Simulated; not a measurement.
## Electronic structure of C₃H₇B in real space

The calculation's input:

```
crystal:
  periodic: [false, false, false]
  atoms:
    - { symbol: B, position_ang: [-0.6043, 2.02513, 0.43771] }
    - { symbol: C, position_ang: [-0.14763, 0.56618, 0.56688] }
    - { symbol: C, position_ang: [0.05218, -0.24797, -0.47881] }
    - { symbol: C, position_ang: [0.49887, -1.6692, -0.37193] }
    - { symbol: H, position_ang: [-0.80907, 2.47804, -0.62219] }
    - { symbol: H, position_ang: [-0.75189, 2.68754, 1.39136] }
    - { symbol: H, position_ang: [0.03129, 0.13588, 1.54862] }
    - { symbol: H, position_ang: [-0.11369, 0.12793, -1.48037] }
    - { symbol: H, position_ang: [-0.20807, -2.24269, 0.22782] }
    - { symbol: H, position_ang: [1.46521, -1.72433, 0.12966] }
    - { symbol: H, position_ang: [0.58709, -2.13652, -1.34874] }
basis:
  gaussian: { orbitals: def2-SVP }
hamiltonian:
  xc: pbe0
relax:
  f_tol: 0.02
  max_steps: 50
output:
  orbitals: {}
```

Run with:

```sh
dft run input.yaml --threads 2 --pin off --max-ram 3072MiB --backend cpu --events-out ev --progress --plain --runs-dir out
```

The fields are those of the relaxed geometry.

Method: RKS PBE0/def2-SVP.

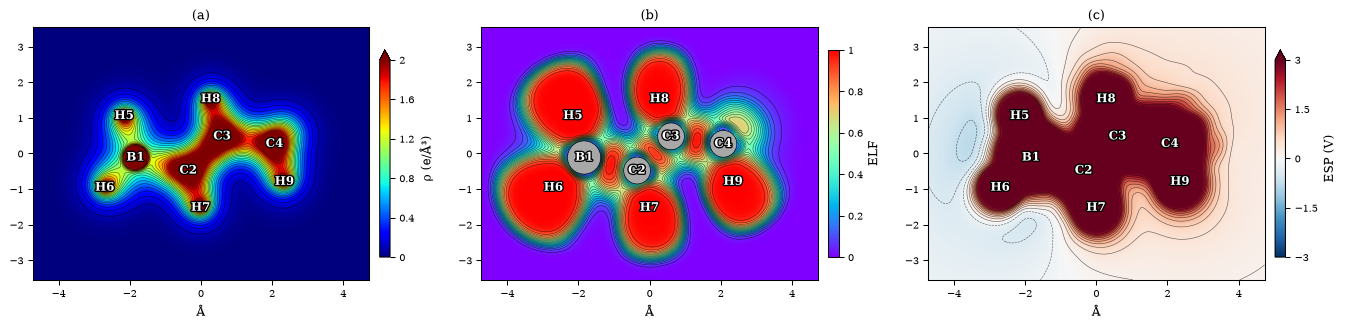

Figure 1. (a) electron density; (b) electron localisation function; (c) electrostatic potential on the plane of atoms C2, C3 and C4. Grey discs cover the atomic cores in the ELF map.

> What do the fields say about this system?

Atoms in the plane: B, C and H. C–C (1.35 Å): the density is about 2.2 e/Å³ at the midpoint; the ELF peaks at about 0.95 between the atoms (localised, covalent bonding). C–B (1.53 Å): ρ at the midpoint is about 1.5 e/Å³; the ELF peaks at about 1 between the atoms; a covalent bond. C–H (1.10 Å): ρ is about 1.9 e/Å³ halfway; the ELF climbs to about 1 towards the hydrogen, as it does in any bond to H: a covalent bond by its length. C–C (1.49 Å): ρ at the midpoint is about 1.8 e/Å³; the ELF peaks at about 1 between the atoms: a shared electron pair. B–H (1.21 Å): ρ is about 1.2 e/Å³ halfway; the ELF climbs to about 1 towards the hydrogen (a covalent bond by its length). In this plane, outside the dense part of the molecule, the potential is most negative (−0.8 V) near H6.

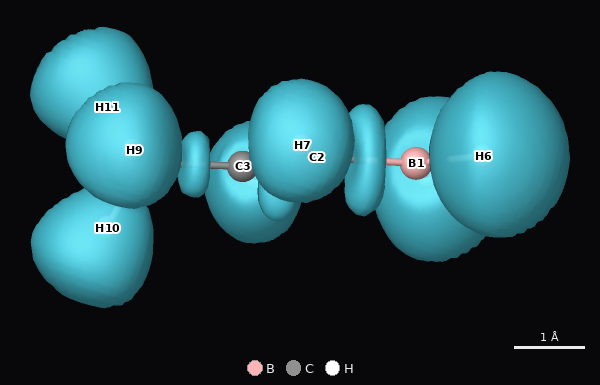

Figure 2. Isosurface of the ELF at 0.85 (cyan), seen from one side. Only the valence region is drawn (cores and ρ < 0.01 e/Å³ removed).

> Where are the electrons localised?

The surface consists of one region between bonded B–C atoms (shared pairs), two regions between bonded C–C atoms (shared pairs) and seven regions around hydrogen nuclei.

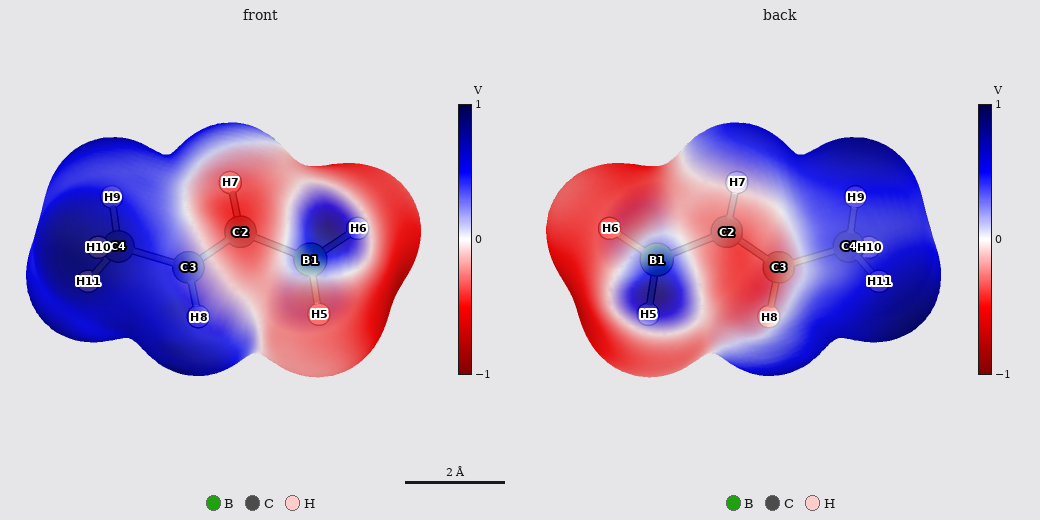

Figure 3. The electrostatic potential painted on the density surface at 0.002 e/bohr³, seen from the front and from behind; red is negative and blue positive.

> Where is the surface potential most negative and most positive?

The most negative region (about −0.8 V, or −18 kcal/mol for a unit charge) lies over H5, the most positive (about +0.9 V, or +21 kcal/mol for a unit charge) over H8, H10 and H11.

Run time: the PBE0/def2-SVP relaxation behind this (11 atoms in its input) needed 20 s (wall time) on 2 threads of Intel Xeon 6975P-C (Granite Rapids), with a peak memory of 0.17 GiB. The host was shared, and the program was a development build.
